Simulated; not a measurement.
# A ladder of methods for CH4Si (SMILES C[SiH])

The species is CH4Si (6 atoms), meant as a singlet with charge 0. SMILES: `C[SiH]`. Geometry: relaxed at PBE0-D4/def2-TZVP.

```xyz
6

C    -0.0935   -0.3660   -0.3703
Si    0.9173    0.2098    1.1223
H    -1.1569   -0.4101   -0.1022
H     0.2150   -1.3356   -0.7630
H    -0.0240    0.3820   -1.1708
H     0.1422    1.5200    1.2840
```

Each level gives the energy change with the C1–H5 bond stretched from 1.098 to 1.372 Å (eV). The values are calculated.

| level | kind | program | value (eV) | less FCI/STO-3G | CPU time (all runs) |
| --- | --- | --- | --- | --- | --- |
| SVWN5/STO-3G (restricted) | LDA | unnamed code | 0.91 | +0.06 | 1.2 s |
| PBE/STO-3G (restricted) | GGA | unnamed code | 0.86 | +0.01 | 1.7 s |
| B3LYP/STO-3G (restricted) | global hybrid | unnamed code | 0.93 | +0.08 | 1.8 s |
| BHLYP/STO-3G (restricted) | global hybrid | unnamed code | 1.08 | +0.23 | 1.7 s |
| CAM-B3LYP/STO-3G (restricted) | range-separated hybrid | unnamed code | 0.99 | +0.14 | 2 s |
| wB97M-V/STO-3G (restricted) | range-separated hybrid | unnamed code | 0.99 | +0.14 | 29 s |
| BCCD(T)/STO-3G (restricted) | coupled cluster or CI | unnamed code | 0.85 | 0.00 | 0.31 s |
| CCSDTQ/STO-3G (restricted) | coupled cluster or CI | unnamed code | 0.85 | 0.00 | 5.3 s |
| FCI/STO-3G | exact in the basis | unnamed code | 0.85 | 0.00 | 7.2 s |

FCI/STO-3G is exact within its basis and frozen core, so for wave-function methods in that basis the difference is their error; functionals converge differently with the basis, so for them it is only a difference. The first shape isn't each level's own minimum. The values span 0.85 to 1.08 eV. All rows use very small basis sets, so none should be taken for the real molecule's value. Times are those of the runs behind each value, whatever else they computed, on shared processors: orders of magnitude only.

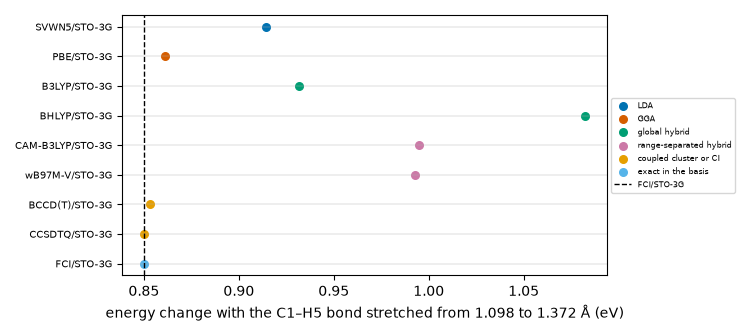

The values of the table, level by level.
